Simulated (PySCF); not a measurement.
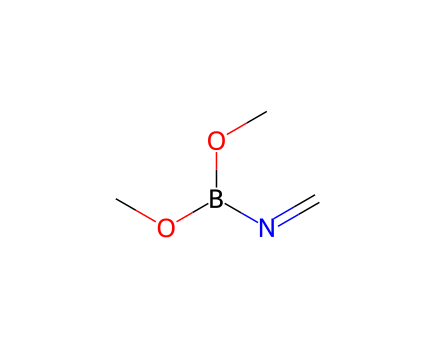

2D structure.

Write the SMILES.

Answer. C=NB(OC)OC

What is the molecular formula?

Answer. C3H8BNO2.

An optimisation with PBE0-D3(BJ)/def2-SVP gave a structure of which point group?

Answer. C1. Other conformers may differ.

More results for the same structure follow; atom numbers are the same in all pictures, views and colours differ. The computed structure is the end point of a PBE0-D3(BJ)/def2-SVP optimisation. No frequency run is at hand to confirm it as a minimum.

**Geometry**

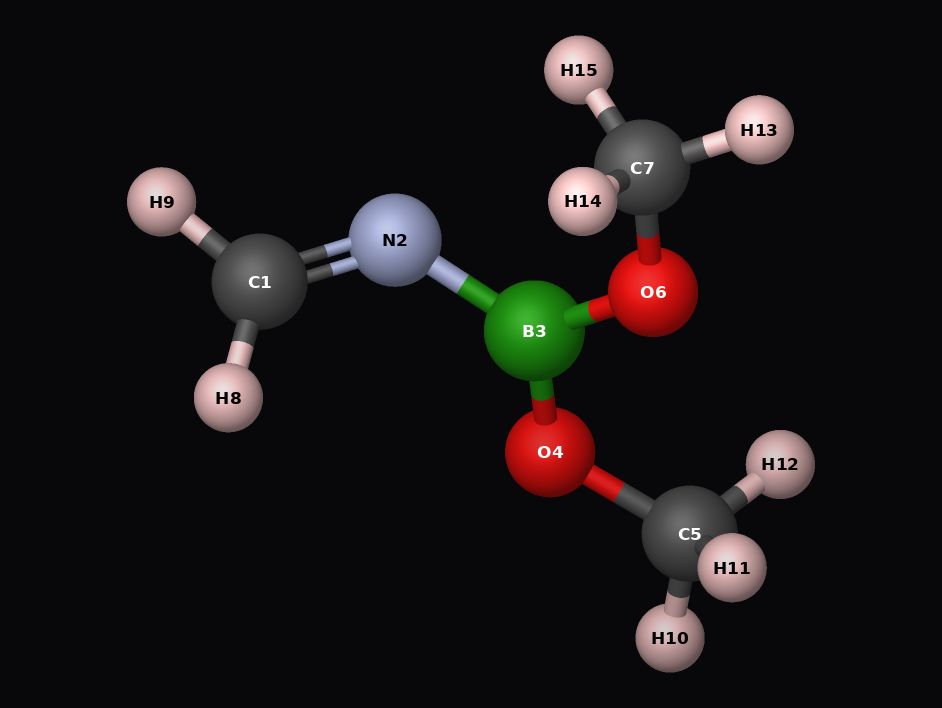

Numbered structure. No frequency run is at hand to confirm it as a minimum.

List the bonds and their lengths.

| bond | length (Å) | order |
| --- | --- | --- |
| C1–N2 | 1.257 | double |
| C1–H8 | 1.110 | single |
| C1–H9 | 1.106 | single |
| N2–B3 | 1.443 | single |
| B3–O4 | 1.358 | single |
| B3–O6 | 1.362 | single |
| O4–C5 | 1.404 | single |
| C5–H10 | 1.100 | single |
| C5–H11 | 1.102 | single |
| C5–H12 | 1.103 | single |
| O6–C7 | 1.403 | single |
| C7–H13 | 1.100 | single |
| C7–H14 | 1.104 | single |
| C7–H15 | 1.102 | single |

**Electronic properties**

No frequency run is at hand to confirm it as a minimum. Level of theory: CAM-B3LYP/def2-SVPD in acetone (IEF-PCM) (PySCF 2.14.0). Excitations: vertical, linear response.

What is the HOMO energy (Kohn–Sham orbital)?

Answer. −8.70 eV.

Estimate the brightest of the 6 lowest singlets.

Answer. 7.91 eV.

What is the dipole moment?

Answer. 1.97 D.

What is the HOMO–LUMO gap?

Answer. 9.08 eV.

**Charges**

The questions are on Mulliken charges. No frequency run is at hand to confirm it as a minimum. Level of theory: PBE0/pcSseg-1, gas phase (PySCF 2.14.0).

Which atom carries the highest charge (most positive or least negative)?

Answer. B3 (0.61 e).

And the lowest?

Answer. O6 (−0.52 e).

Give the Mulliken charges atom by atom.

```json
{"atom": "C1", "value (e)": "0.03"}
{"atom": "N2", "value (e)": "−0.46"}
{"atom": "B3", "value (e)": "0.61"}
{"atom": "O4", "value (e)": "−0.50"}
{"atom": "C5", "value (e)": "−0.02"}
{"atom": "O6", "value (e)": "−0.52"}
{"atom": "C7", "value (e)": "−0.03"}
{"atom": "H8", "value (e)": "0.10"}
{"atom": "H9", "value (e)": "0.12"}
{"atom": "H10", "value (e)": "0.12"}
{"atom": "H11", "value (e)": "0.10"}
{"atom": "H12", "value (e)": "0.11"}
{"atom": "H13", "value (e)": "0.12"}
{"atom": "H14", "value (e)": "0.10"}
{"atom": "H15", "value (e)": "0.11"}
```

**NMR shielding**

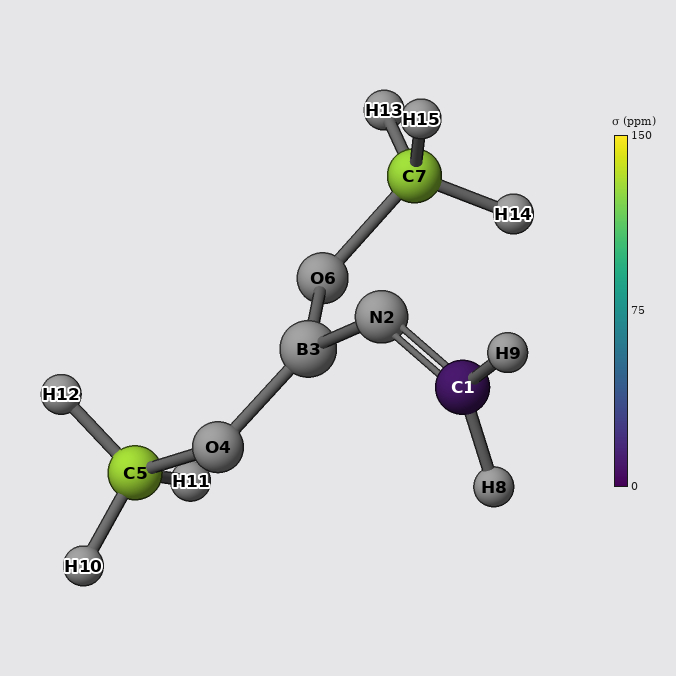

Atoms are coloured by their isotropic NMR shieldings (C only, the others grey). No frequency run is at hand to confirm it as a minimum. Properties computed with GIAO CAM-B3LYP/pcSseg-2 NMR shielding, non-relativistic, gas phase (PySCF 2.14.0).

Give the isotropic NMR shieldings of the C atoms atom by atom.

```json
{"atom": "C1", "σ (ppm)": "10.5"}
{"atom": "C5", "σ (ppm)": "129.0"}
{"atom": "C7", "σ (ppm)": "128.2"}
```

Mulliken values depend strongly on the basis set and can even reverse the polarity of a bond.

Wall time of the runs with 15 atoms in the input: PBE0/pcSseg-1 NMR shielding, 32 s; TDDFT CAM-B3LYP/def2-SVPD, 64 s; PBE0-D3(BJ)/def2-SVP geometry optimisation, 1.9 min; CAM-B3LYP/pcSseg-2 NMR shielding, 2.7 min. They ran on one thread of Arm Neoverse N1. The times give a sense of scale, and aren't a controlled comparison. The hosts were shared with other jobs, which can slow a run.
